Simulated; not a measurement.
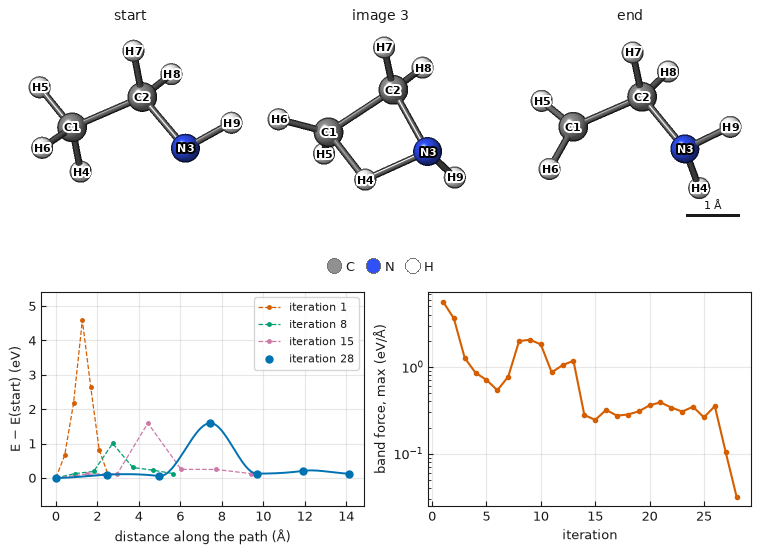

NEB run on C2H6N (multiplicity 2). Images are numbered from 0 (start) to 6 (end). The plot follows the band through its iterations. A ball-and-stick model, seen at a tilt.

The calculation used UKS PBE0-D4/def2-SVP. Settings: 5 movable images; climbing image; force threshold 0.05 eV/Å; iteration limit 60; starting path through a guess of the saddle point.

How did the profile develop, and is the result final?

Answer. The run is converged, with reservations. The band converged in 28 iterations. The largest component of the band force went from 5.7 to 0.032 eV/Å. The climbing image converged on the top of the path. Its vibrational analysis gives one imaginary mode (2038i cm⁻¹), as a transition state must have. The first iteration put the highest image at 4.59 eV. Forward barrier 1.60 eV, backward barrier 1.47 eV, with image 3 at the top; the reaction energy is +0.13 eV. The profile has 3 maxima (images 1, 3, 5) with a dip at image 4 (+0.13 eV), so the process runs in steps.

Wall times: PBE0-D4/def2-SVP vibrational analysis, 54 s; PBE0-D4/def2-SVP path search (9 atoms), 3 min. They ran on 2 threads of Intel Xeon Platinum 8559C (Emerald Rapids). This isn't a like-for-like benchmark. The hosts were shared, and the program was a development build.
